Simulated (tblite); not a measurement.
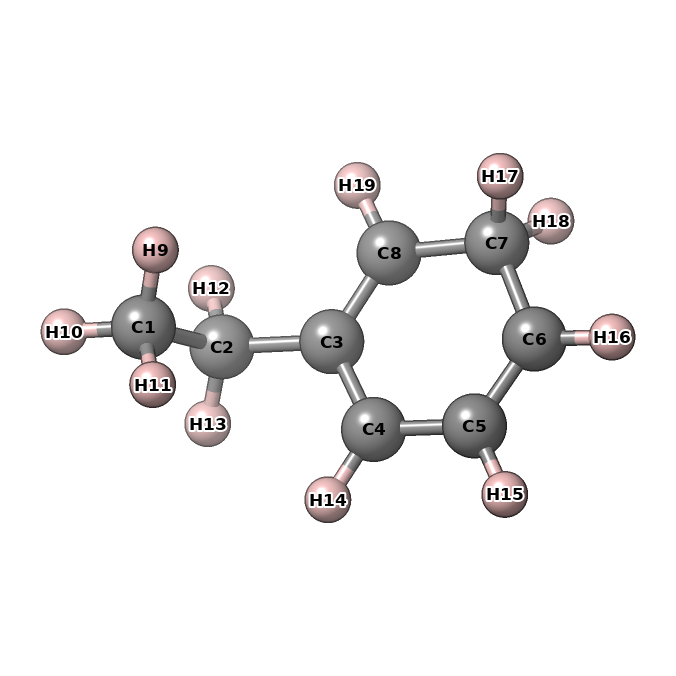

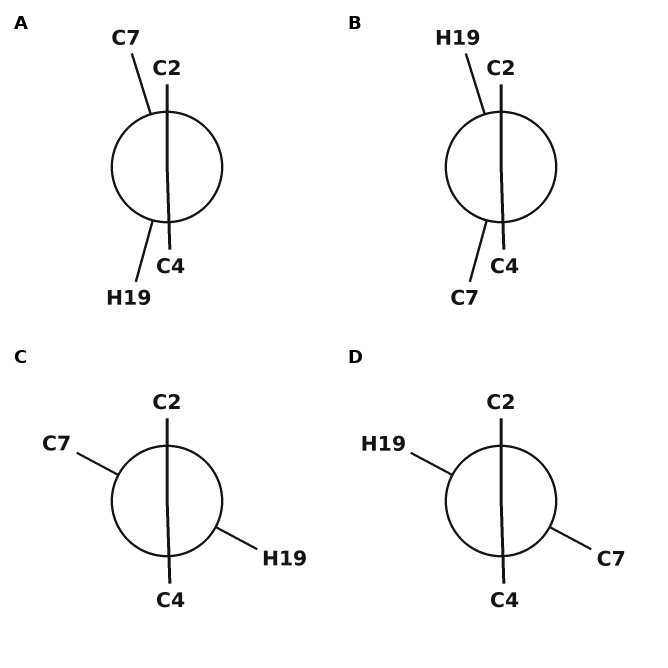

Atoms fade into the background with distance from the viewer. Bonds that would overlap in a projection are set slightly apart. State: neutral, doublet. Computed geometry: GFN2-xTB optimisation. A GFN2-xTB frequency run at this geometry shows a minimum.

**Which Newman projection shows the view along C3–C8, with C3 in front?**

B. The torsion angle C2–C3–C8–C7 is 178°, antiperiplanar (anti).

The GFN2-xTB harmonic vibrations run behind this (19 atoms in its input) took 0.62 s on one thread of Arm Neoverse V1, with a peak memory of 0.16 GiB. The host was shared with other jobs, which can slow a run.
